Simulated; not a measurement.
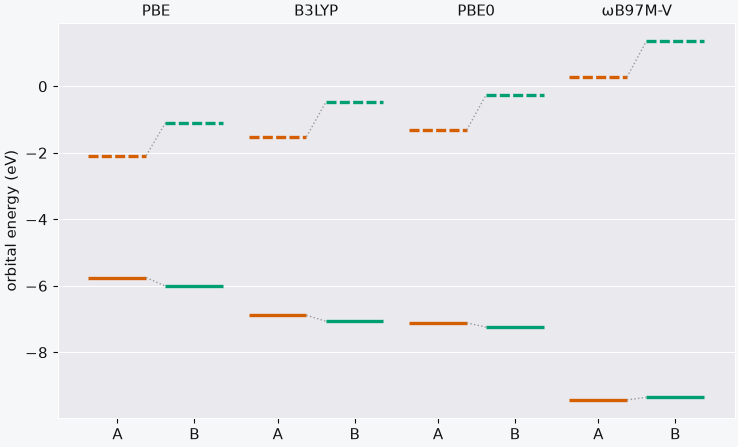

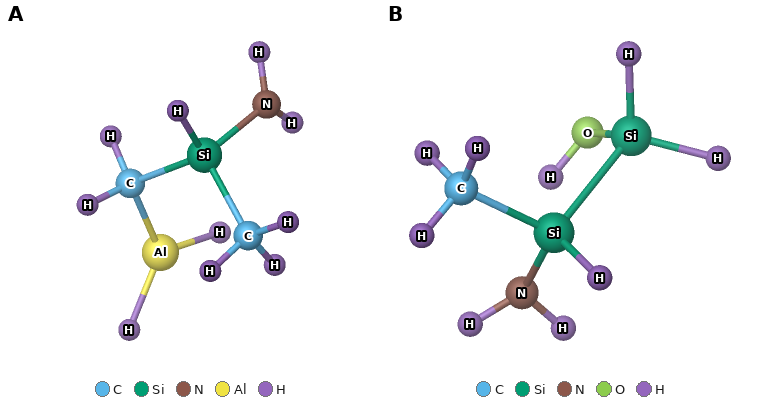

One change: A, C₂H₁₀AlNSi (SMILES C[Si@@H](N)[CH2][AlH2]), becomes B, CH₉NOSi₂ (SMILES C[Si@@H](N)[SiH2]O). CH₄Al (bound through C) on Si is replaced by SiH₃O (bound through Si). HOMO (solid) and LUMO (dashed) computed in def2-TZVPP at PBE0-D4/def2-TZVP geometries, both minima by their frequencies, gas phase. Empty levels above zero depend strongly on the basis.

Question: What does the change do to HOMO and LUMO?

Answer: PBE: the HOMO falls by 0.26 eV, the LUMO rises by 0.98 eV, and the separation goes from 3.67 to 4.91 eV. B3LYP: the HOMO falls by 0.18 eV, the LUMO rises by 1.03 eV, and the separation goes from 5.37 to 6.58 eV. PBE0: the HOMO falls by 0.13 eV, the LUMO rises by 1.05 eV, and the separation goes from 5.80 to 6.98 eV. ωB97M-V: the HOMO rises by 0.08 eV, the LUMO rises by 1.07 eV, and the separation goes from 9.71 to 10.71 eV.

Question: Do the functionals agree on the effect?

Answer: Not on every direction; the HOMO shift lies between −0.26 and 0.08 eV and the LUMO shift between 0.98 and 1.07 eV, while the separations themselves differ by up to 6.0 eV between functionals.

Note: one conformer of each flexible molecule.
